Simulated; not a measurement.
# Single-point calculation of P₂ (charge −1)

System: P₂ (diphosphorus), charge −1, multiplicity 2.
Method: RPA (PBE)/def2-TZVPP, UKS.

The geometry was optimised with PBE0/def2-SVP.

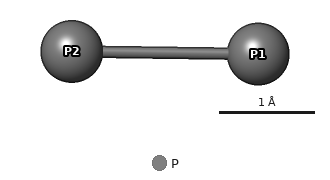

**Figure 1.** The input geometry (ball-and-stick view, seen on its broad side; atoms are numbered from 1 in the order of the input).

### The input
```yaml
crystal:
  periodic: [false, false, false]
  atoms:
    - {symbol: P, position_ang: [0.000000, -0.000000, -0.042344]}
    - {symbol: P, position_ang: [-0.000000, 0.000000, 1.935744]}
basis:
  gaussian:
    orbitals: def2-TZVPP
total_charge: -1
magnetization:
  spin_polarized: true
  initial_magnetization: 1
hamiltonian:
  xc: {name: PBE}
correlation:
  method: rpa
  frozen_orbitals: {P: 5}
```

Launch command:
```bash
dft run run.yaml --threads 1 --pin off --max-ram 3480MiB --events-out events.jsonl --progress --plain --runs-dir runs
```

### Log
```
Functional definition: PBE
  name "PBE"
  parameter kappa = 0.804
  parameter beta = 0.06672455060314922
  exchange = pbe_x(kappa = kappa, mu = beta*pi^2/3)
  correlation = pbe_c(beta = beta)
501 factors; integrals over basis functions are off by at most 1.1e-3 eV
mean field evaluation 1: about -18569.4308 eV, gradient 4.4e0 eV
mean field evaluation 2: about -18569.4236 eV, gradient 4.4e0 eV
mean field evaluation 4: about -18569.4619 eV, gradient 2.0e0 eV
mean field evaluation 8: about -18569.4916 eV, gradient 4.2e-2 eV
mean field evaluation 16: about -18569.4914 eV, gradient 5.7e-6 eV
mean field evaluation 32: about -18565.3536 eV, gradient 7.6e0 eV
mean field -18569.49143942 eV, -682.4162235454 hartree, gradient 9.0e-6 eV, S^2 0.753178; 2 other end points of the search recorded, 0 dependent functions left out
10 core orbitals not correlated: weight in the atoms' cores, before any rotation towards them, 1.000 or more for the frozen orbitals, at most 0.000 for the correlated occupied ones
reference -18543.38515066 eV, -681.4568351288 hartree; 6, 5 occupied and 68, 69 virtual orbitals, 501 factors
Total energy: -18556.54003091 eV, -681.9402680613 hartree
```

### Key numbers

- outcome: converged
- total energy: −681.940268 hartree
- SCF energy: −682.416224 hartree
- correlation energy: −0.483433 hartree
- basis functions: 84
- ⟨S²⟩: 0.753
- SCF solution under orbital rotations: stable
- hardware: 1 thread of Arm Neoverse V2, 24 GiB of memory available, shared host
- wall time: 2.6 s
- peak memory: 0.13 GiB
